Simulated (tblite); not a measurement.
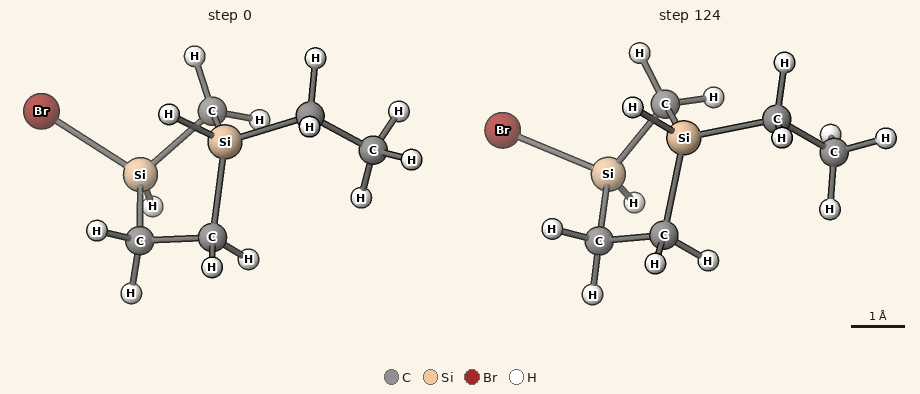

The structure of C5H13BrSi2 before (left) and after (right) a relaxation, at one scale.

The picture is a ball-and-stick view, seen at a tilt.

These are results of tblite 0.8.0, GFN2-xTB geometry optimisation, gas phase, not measurements. 

### Summarise the run.

The atom that moves furthest after the best rigid fit is an H atom (0.87 Å). Largest moves by element: H 0.87 Å, Br 0.64 Å, C 0.26 Å, Si 0.20 Å. Near-neighbour distances that change, for instance: C–Si 1.827 → 1.901 Å, C–Si 1.853 → 1.910 Å, C–C 1.495 → 1.524 Å, C–Si 1.886 → 1.915 Å. Among the angles between lasting bonds that change: Si–C–Si 98.2° → 105.0°, H–C–H 113.1° → 106.4°, Si–C–H 106.5° → 112.9°. Among other motions, torsion angles change about C–C by about 45°. Over 124 geometry steps the energy falls by 55.2 kJ/mol. The run took 2.3 s on 1 thread of Arm Neoverse N1, on a shared host.
